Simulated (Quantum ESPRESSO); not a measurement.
## Single-point calculation of GdO (part 1 of 2)

System: GdO (F-43m, 2 atoms in the cell).
Method: Kohn-Sham DFT of a periodic cell, LDA, JTH 2.0 LDA, spin-polarised (Quantum ESPRESSO 7.5).

The structure was built on a prototype by a generator; it need not be a known phase.

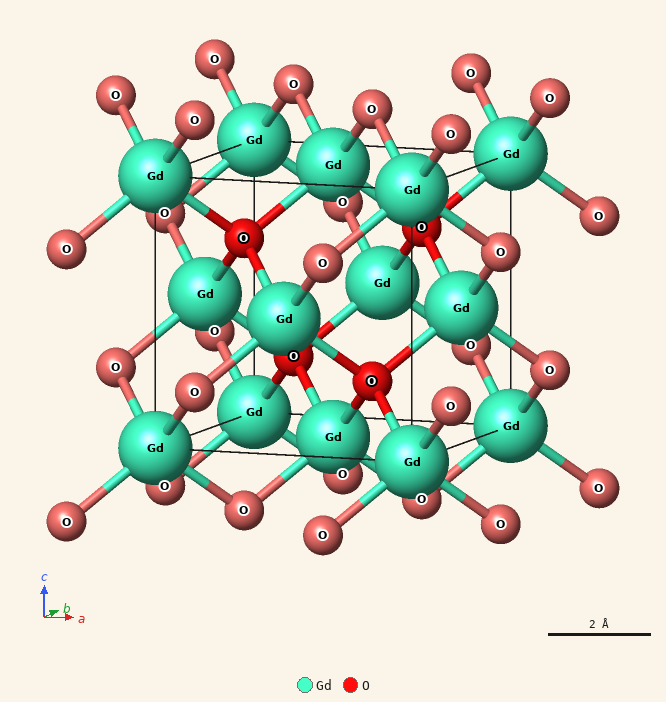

Figure 1. The structure as given in the input (ball-and-stick view of the cell 4 times as large as that of the calculation, set on its symmetry axes, seen slightly off an axis; neighbours outside the cell are drawn fainter).

### The input
```
&CONTROL
  calculation = 'scf'
  prefix = 'pwscf'
  outdir = './tmp'
  pseudo_dir = './pseudo'
  tprnfor = .true.
  tstress = .true.
  disk_io = 'nowf'
/
&SYSTEM
  ibrav = 0
  nat = 2
  ntyp = 2
  ecutwfc = 45
  ecutrho = 360
  nbnd = 22
  occupations = 'smearing'
  smearing = 'mv'
  degauss = 0.00367493
  nspin = 2
  starting_magnetization(1) = 0.3889
  starting_magnetization(2) = 0
/
&ELECTRONS
  conv_thr = 4d-10
  electron_maxstep = 120
  mixing_beta = 0.3
/
ATOMIC_SPECIES
Gd   157.2500 Gd.LDA_PW-JTH.UPF
O     15.9990 O.LDA_PW-JTH.UPF
CELL_PARAMETERS angstrom
   0.0000000000    2.7000000000    2.7000000000
   2.7000000000    0.0000000000    2.7000000000
   2.7000000000    2.7000000000    0.0000000000
ATOMIC_POSITIONS crystal
Gd     0.0000000000    0.0000000000    0.0000000000
O      0.2500000000    0.2500000000    0.2500000000
K_POINTS automatic
9 9 9 0 0 0
```

Machine: 1 thread of Arm Neoverse V1, 24 GiB of memory available, shared host.

Launched with:
```bash
OMP_NUM_THREADS=1 pw.x -in pw.in > pw.out
```

### What the program printed
```
This program is part of the open-source Quantum ESPRESSO suite
     for quantum simulation of materials; please cite
         "P. Giannozzi et al., J. Phys.:Condens. Matter 21 395502 (2009);
         "P. Giannozzi et al., J. Phys.:Condens. Matter 29 465901 (2017);
         "P. Giannozzi et al., J. Chem. Phys. 152 154105 (2020);
          URL
     in publications or presentations arising from this work. More details at

     file Gd.LDA_PW-JTH.UPF: wavefunction(s)  5S 6S 5P 0P 5D 0D 4F 0F renormalized
     file O.LDA_PW-JTH.UPF: wavefunction(s)  0S 2P 0P renormalized
     Message from routine setup:
     using ibrav=0 with symmetry is DISCOURAGED, use correct ibrav instead

     G-vector sticks info
     --------------------
     sticks:   dense  smooth     PW     G-vecs:    dense   smooth      PW
     Sum        1285     649    199                30731    10849    1917

     Using Slab Decomposition

     bravais-lattice index     =            0
     lattice parameter (alat)  =       7.2157  a.u.
     unit-cell volume          =     265.6549 (a.u.)^3
     number of atoms/cell      =            2
     number of atomic types    =            2
     number of electrons       =        24.00
     number of Kohn-Sham states=           22
     kinetic-energy cutoff     =      45.0000  Ry
     charge density cutoff     =     360.0000  Ry
     scf convergence threshold =      4.0E-10
     mixing beta               =       0.3000
     number of iterations used =            8  plain     mixing
     Exchange-correlation= SLA PW NOGX NOGC
                           (   1   4   0   0   0   0   0)

     celldm(1)=   7.215686  celldm(2)=   0.000000  celldm(3)=   0.000000
     celldm(4)=   0.000000  celldm(5)=   0.000000  celldm(6)=   0.000000

     crystal axes: (cart. coord. in units of alat)
               a(1) = (   0.000000   0.707107   0.707107 )
               a(2) = (   0.707107   0.000000   0.707107 )
               a(3) = (   0.707107   0.707107   0.000000 )

     reciprocal axes: (cart. coord. in units 2 pi/alat)
               b(1) = ( -0.707107  0.707107  0.707107 )
               b(2) = (  0.707107 -0.707107  0.707107 )
               b(3) = (  0.707107  0.707107 -0.707107 )

     PseudoPot. # 1 for Gd read from file:
     Gd.LDA_PW-JTH.UPF
     Pseudo is Projector augmented-wave + core cor, Zval = 18.0
     Generated using ATOMPAW code
     Shape of augmentation charge: SINC**2
     Using radial grid of 1110 points,  8 beta functions with:
                l(1) =   0
                l(2) =   0
                l(3) =   1
                l(4) =   1
                l(5) =   2
                l(6) =   2
                l(7) =   3
                l(8) =   3
     Q(r) pseudized with 0 coefficients

     PseudoPot. # 2 for O  read from file:
     O.LDA_PW-JTH.UPF
     Pseudo is Projector augmented-wave + core cor, Zval =  6.0
     Generated using ATOMPAW code
     Shape of augmentation charge: SINC**2
     Using radial grid of  943 points,  4 beta functions with:
                l(1) =   0
                l(2) =   0
                l(3) =   1
                l(4) =   1
     Q(r) pseudized with 0 coefficients

     atomic species   valence    mass     pseudopotential
     Gd               18.00   157.25000     Gd( 1.00)
     O                 6.00    15.99900     O ( 1.00)

     Starting magnetic structure
     atomic species   magnetization
     Gd              0.389
     O               0.000

     24 Sym. Ops. (no inversion) found

   Cartesian axes

     site n.     atom                  positions (alat units)
         1        Gd     tau(   1) = (   0.0000000   0.0000000   0.0000000  )
         2        O      tau(   2) = (   0.3535534   0.3535534   0.3535534  )

     number of k points=    35  Marzari-Vanderbilt smearing, width (Ry)=  0.0037
                       cart. coord. in units 2pi/alat
        k(    1) = (   0.0000000   0.0000000   0.0000000), wk =   0.0013717
        k(    2) = (   0.0785674   0.0785674  -0.0785674), wk =   0.0109739
        k(    3) = (   0.1571348   0.1571348  -0.1571348), wk =   0.0109739
        k(    4) = (   0.2357023   0.2357023  -0.2357023), wk =   0.0109739
        k(    5) = (   0.3142697   0.3142697  -0.3142697), wk =   0.0109739
        k(    6) = (   0.1571348   0.0000000  -0.0000000), wk =   0.0082305
        k(    7) = (   0.2357023   0.0785674  -0.0785674), wk =   0.0329218
        k(    8) = (   0.3142697   0.1571348  -0.1571348), wk =   0.0329218
        k(    9) = (   0.3928371   0.2357023  -0.2357023), wk =   0.0329218
        k(   10) = (  -0.2357023  -0.3928371   0.3928371), wk =   0.0329218
        k(   11) = (  -0.1571348  -0.3142697   0.3142697), wk =   0.0329218
        k(   12) = (  -0.0785674  -0.2357023   0.2357023), wk =   0.0329218
        k(   13) = (  -0.0000000  -0.1571348   0.1571348), wk =   0.0164609
        k(   14) = (   0.3142697   0.0000000  -0.0000000), wk =   0.0082305
        k(   15) = (   0.3928371   0.0785674  -0.0785674), wk =   0.0329218
        k(   16) = (   0.4714045   0.1571348  -0.1571348), wk =   0.0329218
        k(   17) = (  -0.1571348  -0.4714045   0.4714045), wk =   0.0329218
        k(   18) = (  -0.0785674  -0.3928371   0.3928371), wk =   0.0329218
        k(   19) = (  -0.0000000  -0.3142697   0.3142697), wk =   0.0164609
        k(   20) = (   0.4714045   0.0000000  -0.0000000), wk =   0.0082305
        k(   21) = (   0.5499719   0.0785674  -0.0785674), wk =   0.0329218
        k(   22) = (  -0.0785674  -0.5499719   0.5499719), wk =   0.0329218
        k(   23) = (  -0.0000000  -0.4714045   0.4714045), wk =   0.0164609
        k(   24) = (   0.6285394   0.0000000  -0.0000000), wk =   0.0082305
        k(   25) = (  -0.0000000  -0.6285394   0.6285394), wk =   0.0164609
        k(   26) = (   0.3142697   0.1571348  -0.0000000), wk =   0.0329218
        k(   27) = (   0.3928371   0.2357023  -0.0785674), wk =   0.0658436
        k(   28) = (  -0.2357023  -0.3928371   0.5499719), wk =   0.0658436
        k(   29) = (   0.4714045   0.1571348  -0.0000000), wk =   0.0329218
        k(   30) = (  -0.1571348  -0.4714045   0.6285394), wk =   0.0658436
        k(   31) = (  -0.0785674  -0.3928371   0.5499719), wk =   0.0658436
        k(   32) = (  -0.0000000  -0.3142697   0.4714045), wk =   0.0329218
        k(   33) = (  -0.0785674  -0.5499719   0.7071068), wk =   0.0329218
        k(   34) = (  -0.0000000  -0.4714045   0.6285394), wk =   0.0329218
        k(   35) = (  -0.0785674  -0.3928371   0.7071068), wk =   0.0329218

     Dense  grid:    30731 G-vectors     FFT dimensions: (  45,  45,  45)

     Smooth grid:    10849 G-vectors     FFT dimensions: (  32,  32,  32)

     Generating pointlists ...
     new r_m :   0.2526 (alat units)  1.8227 (a.u.) for type    1
     new r_m :   0.2526 (alat units)  1.8227 (a.u.) for type    2

     Initial potential from superposition of free atoms

     starting charge      23.9957, renormalised to      24.0000
     Starting wfcs are   40 randomized atomic wfcs

     Self-consistent Calculation

     iteration #  1     ecut=    45.00 Ry     beta= 0.30
     Davidson diagonalization with overlap
     ethr =  1.00E-02,  avg # of iterations =  5.3

     total energy              =    -709.58094276 Ry
     estimated scf accuracy    <       0.66570941 Ry

     total magnetization       =     6.04 Bohr mag/cell
     absolute magnetization    =     6.19 Bohr mag/cell

     iteration #  2     ecut=    45.00 Ry     beta= 0.30
     Davidson diagonalization with overlap
     ethr =  2.77E-03,  avg # of iterations =  2.0

     total energy              =    -709.79339948 Ry
     estimated scf accuracy    <       0.25112369 Ry

     total magnetization       =     7.58 Bohr mag/cell
     absolute magnetization    =     7.69 Bohr mag/cell

     iteration #  3     ecut=    45.00 Ry     beta= 0.30
     Davidson diagonalization with overlap
     ethr =  1.05E-03,  avg # of iterations =  1.9

     total energy              =    -709.85481170 Ry
     estimated scf accuracy    <       0.03672522 Ry

     total magnetization       =     6.98 Bohr mag/cell
     absolute magnetization    =     7.15 Bohr mag/cell

     iteration #  4     ecut=    45.00 Ry     beta= 0.30
     Davidson diagonalization with overlap
     ethr =  1.53E-04,  avg # of iterations =  1.8

     total energy              =    -709.88311860 Ry
     estimated scf accuracy    <       0.04691740 Ry

     total magnetization       =     7.50 Bohr mag/cell
     absolute magnetization    =     7.60 Bohr mag/cell

     iteration #  5     ecut=    45.00 Ry     beta= 0.30
     Davidson diagonalization with overlap
     ethr =  1.53E-04,  avg # of iterations =  2.6

     total energy              =    -709.88616008 Ry
     estimated scf accuracy    <       0.02490124 Ry

     total magnetization       =     6.89 Bohr mag/cell
     absolute magnetization    =     7.03 Bohr mag/cell

     iteration #  6     ecut=    45.00 Ry     beta= 0.30
     Davidson diagonalization with overlap
     ethr =  1.04E-04,  avg # of iterations =  2.0

     total energy              =    -709.90414032 Ry
     estimated scf accuracy    <       0.01476540 Ry

     total magnetization       =     7.53 Bohr mag/cell
     absolute magnetization    =     7.60 Bohr mag/cell

     iteration #  7     ecut=    45.00 Ry     beta= 0.30
     Davidson diagonalization with overlap
     ethr =  6.15E-05,  avg # of iterations =  1.0

     total energy              =    -709.90144163 Ry
     estimated scf accuracy    <       0.00994459 Ry

     total magnetization       =     7.51 Bohr mag/cell
     absolute magnetization    =     7.57 Bohr mag/cell

     iteration #  8     ecut=    45.00 Ry     beta= 0.30
     Davidson diagonalization with overlap
     ethr =  4.14E-05,  avg # of iterations =  1.3

     total energy              =    -709.90214629 Ry
     estimated scf accuracy    <       0.00137358 Ry

     total magnetization       =     7.40 Bohr mag/cell
     absolute magnetization    =     7.47 Bohr mag/cell

     iteration #  9     ecut=    45.00 Ry     beta= 0.30
     Davidson diagonalization with overlap
     ethr =  5.72E-06,  avg # of iterations =  1.8

     total energy              =    -709.90200067 Ry
     estimated scf accuracy    <       0.00092551 Ry

     total magnetization       =     7.38 Bohr mag/cell
     absolute magnetization    =     7.46 Bohr mag/cell

     iteration # 10     ecut=    45.00 Ry     beta= 0.30
     Davidson diagonalization with overlap
     ethr =  3.86E-06,  avg # of iterations =  1.2

     total energy              =    -709.90195003 Ry
     estimated scf accuracy    <       0.00027982 Ry

     total magnetization       =     7.35 Bohr mag/cell
     absolute magnetization    =     7.42 Bohr mag/cell

     iteration # 11     ecut=    45.00 Ry     beta= 0.30
     Davidson diagonalization with overlap
     ethr =  1.17E-06,  avg # of iterations =  1.2

     total energy              =    -709.90198679 Ry
     estimated scf accuracy    <       0.00001464 Ry

     total magnetization       =     7.31 Bohr mag/cell
     absolute magnetization    =     7.39 Bohr mag/cell

     iteration # 12     ecut=    45.00 Ry     beta= 0.30
     Davidson diagonalization with overlap
     ethr =  6.10E-08,  avg # of iterations =  2.7

     total energy              =    -709.90199047 Ry
     estimated scf accuracy    <       0.00000349 Ry

     total magnetization       =     7.30 Bohr mag/cell
     absolute magnetization    =     7.38 Bohr mag/cell

     iteration # 13     ecut=    45.00 Ry     beta= 0.30
     Davidson diagonalization with overlap
     ethr =  1.46E-08,  avg # of iterations =  2.2

     total energy              =    -709.90198985 Ry
     estimated scf accuracy    <       0.00000312 Ry

     total magnetization       =     7.30 Bohr mag/cell
     absolute magnetization    =     7.38 Bohr mag/cell

     iteration # 14     ecut=    45.00 Ry     beta= 0.30
     Davidson diagonalization with overlap
     ethr =  1.30E-08,  avg # of iterations =  1.7

     total energy              =    -709.90199130 Ry
     estimated scf accuracy    <       0.00000007 Ry

     total magnetization       =     7.29 Bohr mag/cell
     absolute magnetization    =     7.37 Bohr mag/cell

     iteration # 15     ecut=    45.00 Ry     beta= 0.30
     Davidson diagonalization with overlap
     ethr =  2.86E-10,  avg # of iterations =  3.5

     total energy              =    -709.90199110 Ry
     estimated scf accuracy    <       0.00000051 Ry

     total magnetization       =     7.28 Bohr mag/cell
     absolute magnetization    =     7.36 Bohr mag/cell

     iteration # 16     ecut=    45.00 Ry     beta= 0.30
     Davidson diagonalization with overlap
     ethr =  2.86E-10,  avg # of iterations =  3.3

     total energy              =    -709.90199176 Ry
     estimated scf accuracy    <       0.00000028 Ry

     total magnetization       =     7.28 Bohr mag/cell
     absolute magnetization    =     7.36 Bohr mag/cell

     iteration # 17     ecut=    45.00 Ry     beta= 0.30
     Davidson diagonalization with overlap
     ethr =  2.86E-10,  avg # of iterations =  2.0

     total energy              =    -709.90199182 Ry
     estimated scf accuracy    <          6.4E-09 Ry

     total magnetization       =     7.28 Bohr mag/cell
     absolute magnetization    =     7.36 Bohr mag/cell

     iteration # 18     ecut=    45.00 Ry     beta= 0.30
     Davidson diagonalization with overlap
     ethr =  2.66E-11,  avg # of iterations =  2.0

     total energy              =    -709.90199183 Ry
     estimated scf accuracy    <          3.2E-09 Ry

     total magnetization       =     7.28 Bohr mag/cell
     absolute magnetization    =     7.36 Bohr mag/cell

     iteration # 19     ecut=    45.00 Ry     beta= 0.30
     Davidson diagonalization with overlap
     ethr =  1.35E-11,  avg # of iterations =  2.0

     total energy              =    -709.90199183 Ry
     estimated scf accuracy    <          7.0E-10 Ry

     total magnetization       =     7.28 Bohr mag/cell
     absolute magnetization    =     7.36 Bohr mag/cell

     iteration # 20     ecut=    45.00 Ry     beta= 0.30
     Davidson diagonalization with overlap
     ethr =  2.91E-12,  avg # of iterations =  2.5

     Magnetic moment per site  (integrated on atomic sphere of radius R)
     atom   1 (R=0.253)  charge= 13.8643  magn=  6.6251
     atom   2 (R=0.253)  charge=  6.1304  magn= -0.0302

     End of self-consistent calculation

 ------ SPIN UP ------------

          k = 0.0000 0.0000 0.0000 (  1363 PWs)   bands (ev):

   -32.5857  -9.9089  -9.9089  -9.9089  -6.4670   6.7885   6.7885   6.7885
     8.3816   8.4766   8.4766   8.4766   8.5411   8.5411   8.5411  10.7814
    15.2148  15.2148  17.3096  17.3096  17.3096  24.2107

          k = 0.0786 0.0786-0.0786 (  1363 PWs)   bands (ev):

   -32.5811 -10.0436  -9.9185  -9.9185  -6.3437   6.7177   6.8338   6.8338
     8.4094   8.4500   8.4500   8.4770   8.5159   8.5792   8.5792  11.2224
    15.0176  15.0176  17.0435  17.5461  17.5461  22.7140

          k = 0.1571 0.1571-0.1571 (  1357 PWs)   bands (ev):

   -32.5696 -10.3456  -9.9425  -9.9425  -6.0776   6.6916   6.9449   6.9449
     8.4240   8.4240   8.4451   8.4780   8.4876   8.6253   8.6253  12.1995
    14.7834  14.7834  16.4956  17.8276  17.8276  21.0762

          k = 0.2357 0.2357-0.2357 (  1362 PWs)   bands (ev):

   -32.5563 -10.6417  -9.9696  -9.9696  -5.8349   6.8653   7.0653   7.0653
     8.3993   8.4167   8.4167   8.4792   8.5536   8.6357   8.6357  12.9949
    14.8344  14.8344  16.0418  17.7446  17.7446  20.1015

          k = 0.3143 0.3143-0.3143 (  1362 PWs)   bands (ev):

   -32.5477 -10.8158  -9.9871  -9.9871  -5.7027   7.0875   7.1411   7.1411
     8.3580   8.4221   8.4221   8.4800   8.6186   8.6186   8.6259  13.1754
    15.0762  15.0762  15.8081  17.4370  17.4370  20.2287

          k = 0.1571 0.0000-0.0000 (  1355 PWs)   bands (ev):

   -32.5796 -10.0637  -9.9336  -9.9336  -6.3033   6.6181   6.8895   6.8895
     8.4175   8.4466   8.4466   8.4642   8.5175   8.5903   8.5903  11.3707
    14.5274  15.3708  17.4004  17.4076  17.4076  23.1109

          k = 0.2357 0.0786-0.0786 (  1350 PWs)   bands (ev):

   -32.5704 -10.2926  -9.9618  -9.9575  -6.0879   6.5392   6.9969   7.0122
     8.4219   8.4225   8.4607   8.4613   8.4915   8.6318   8.6330  12.1722
    14.0516  15.3753  16.8977  17.6079  17.8335  21.8243

          k = 0.3143 0.1571-0.1571 (  1348 PWs)   bands (ev):

   -32.5577 -10.5723  -9.9945  -9.9897  -5.8427   6.6496   7.1240   7.1398
     8.3996   8.4108   8.4444   8.4601   8.5418   8.6498   8.6555  12.9751
    13.9586  15.3577  16.4220  17.6317  18.0241  20.5514

          k = 0.3928 0.2357-0.2357 (  1356 PWs)   bands (ev):

   -32.5475 -10.7714 -10.0331 -10.0045  -5.6777   6.8811   7.2127   7.2364
     8.3704   8.4156   8.4287   8.4585   8.5819   8.6544   8.6718  13.1121
    14.2687  15.3520  16.2936  17.4445  17.9766  20.2141

          k =-0.2357-0.3928 0.3928 (  1357 PWs)   bands (ev):

   -32.5446 -10.8236 -10.0549  -9.9993  -5.6349   7.0147   7.2005   7.2581
     8.3575   8.4207   8.4260   8.4600   8.5647   8.6580   8.7003  13.0326
    14.6693  15.0221  16.2686  17.5627  17.8206  20.3434

          k =-0.1571-0.3143 0.3143 (  1365 PWs)   bands (ev):

   -32.5504 -10.7149 -10.0484  -9.9767  -5.7215   6.8996   7.1111   7.1977
     8.3791   8.4182   8.4264   8.4651   8.5692   8.6340   8.6749  13.1141
    14.5463  14.8685  16.2262  17.7862  17.9073  20.2178

          k =-0.0786-0.2357 0.2357 (  1362 PWs)   bands (ev):

   -32.5621 -10.4802 -10.0140  -9.9469  -5.9230   6.6892   6.9833   7.1033
     8.3991   8.4223   8.4531   8.4679   8.5204   8.6068   8.6695  12.7287
    14.3422  14.9005  16.4639  17.7333  18.0637  20.8294
```

Time and hardware: the LDA single point behind this (2 atoms in its input) took 81 s of wall time on one thread of Arm Neoverse V1. The machine was shared, so the time is rough.
